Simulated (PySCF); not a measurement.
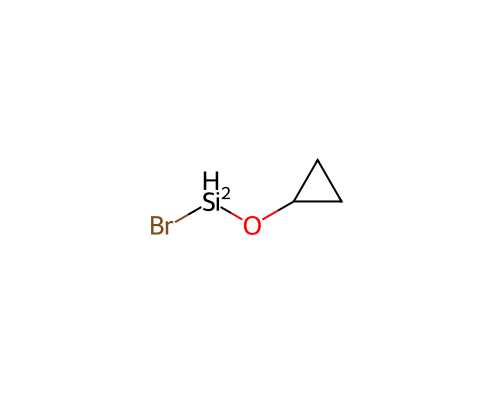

> Give its SMILES.

Br[SiH2]OC1CC1

> What is the molecular formula?

C3H7BrOSi.

> An optimisation with GFN2-xTB gave a structure of which point group?

C1. Other conformers may differ.

More results for the same structure follow; atom numbers are the same in all pictures, views and colours differ. The geometry was computed by an optimisation with GFN2-xTB. No frequency run is at hand to confirm it as a minimum.

Dipole moment

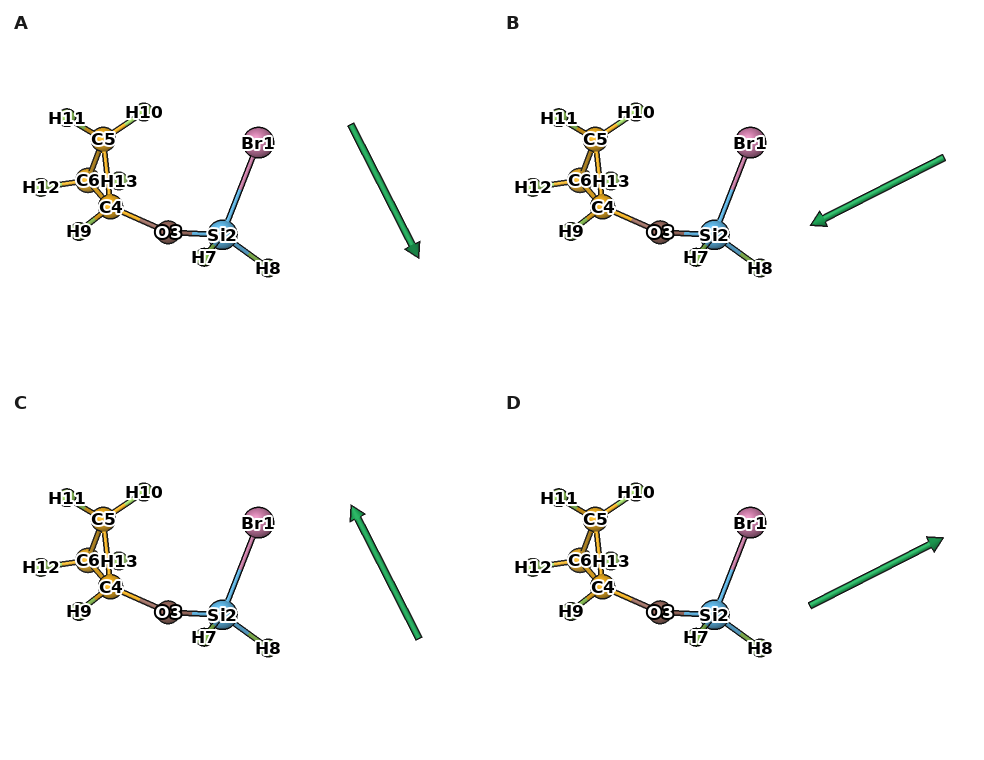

The same molecule four times, each with an arrow. No frequency run is at hand to confirm it as a minimum. Method: B3LYP/pcJ-1 (pcSseg-1 on Br), gas phase (PySCF 2.14.0).

> Which arrow points along the dipole moment, from the negative to the positive end?

B. The dipole moment is 1.71 D; it points from the side of Br1 to the side of H12 (the outermost atoms at the two ends).

Spin–spin coupling

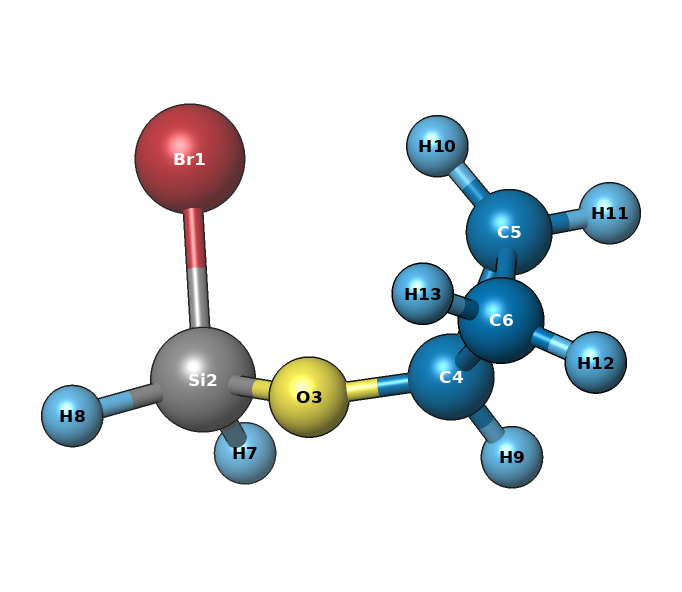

No frequency run is at hand to confirm it as a minimum. Properties computed with B3LYP/pcJ-1 (pcSseg-1 on Br) indirect spin-spin coupling, non-relativistic, gas phase (PySCF 2.14.0). Isotopes: 13C, 1H, 17O, 29Si.

Give the spin–spin coupling constants of these pairs, with the number of bonds between them: Si2/O3, Si2/H7, Si2/H8, Si2/C4, Si2/C5, Si2/C6.

| pair | bonds apart | J (Hz) |
| --- | --- | --- |
| Si2, O3 | 1 | −32.9 |
| Si2, H7 | 1 | −274.1 |
| Si2, H8 | 1 | −304.6 |
| Si2, C4 | 2 | 3.8 |
| Si2, C5 | 3 | −2.1 |
| Si2, C6 | 3 | −4.9 |

Quadrupole coupling

No frequency run is at hand to confirm it as a minimum. Electric field gradients from the ground-state density, B3LYP/pcJ-1 (pcSseg-1 on Br) (PySCF 2.14.0), non-relativistic apart from any core potentials.

Give the largest field-gradient component, the quadrupole coupling constant and the asymmetry for 79Br at Br1 (Q = 313 mb), 17O at O3 (Q = −25.6 mb).

```json
{"atom": "Br1", "V_zz (a.u.)": "4.212", "e²qQ/h (MHz)": "309.7", "η": "0.14"}
{"atom": "O3", "V_zz (a.u.)": "1.654", "e²qQ/h (MHz)": "−9.95", "η": "0.25"}
```

The geometry is semi-empirical. Around Br, Si such bond lengths and angles can be off by a tenth of an ångström or more and by several degrees, and values that hang on the shape move with them.

Cost: the PySCF run behind this (13 atoms in its input) needed 60 s of wall time on one thread (processor not recorded).
